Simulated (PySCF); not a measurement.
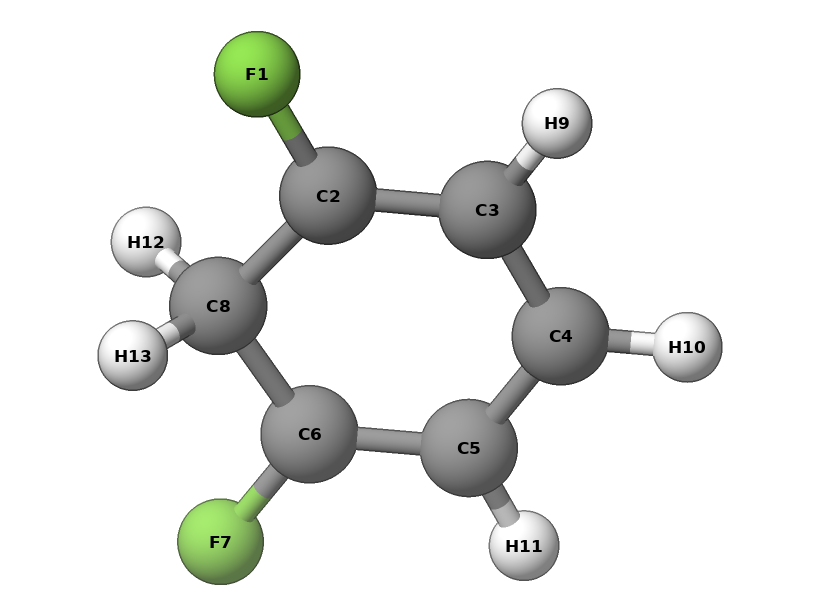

Charge 0, doublet. Computed geometry: GFN2-xTB optimisation. No frequency run is at hand to confirm it as a minimum. Level of theory: UKS B3LYP, pcH-1 on C F H, non-relativistic (PySCF 2.14.0). Fermi-contact and spin-dipolar terms alone, no spin-orbit part.

Which nucleus has the largest dipolar (anisotropic) hyperfine coupling?

Answer. 19F at F1, F7: principal values −102.2, −82.1, 184.4 MHz.

List the isotropic and dipolar parts for the nuclei with the largest dipolar parts, one of each equivalent set.

| atom | isotope | a_iso (MHz) | dipolar part (MHz) |
| --- | --- | --- | --- |
| F1 | 19F | 52.8 | −102.2, −82.1, 184.4 |
| C4 | 13C | 48.6 | −44.9, −42.3, 87.2 |
| C2 | 13C | 42.6 | −36.1, −34.8, 70.9 |
| C3 | 13C | −37.4 | −23.6, 10.3, 13.3 |
| H10 | 1H | −37.6 | −21.9, 0.0, 21.9 |
| H9 | 1H | 9.8 | −4.0, −0.9, 5.0 |
| H12 | 1H | 146.1 | −3.4, −0.3, 3.7 |
| C8 | 13C | −35.4 | −0.2, 0.1, 0.1 |

Time and hardware: the PySCF run behind this (13 atoms in its input) took 52 s (wall time) on one thread of Arm Neoverse V1, with a peak memory of 0.92 GiB. The host was shared, so the time is rough.
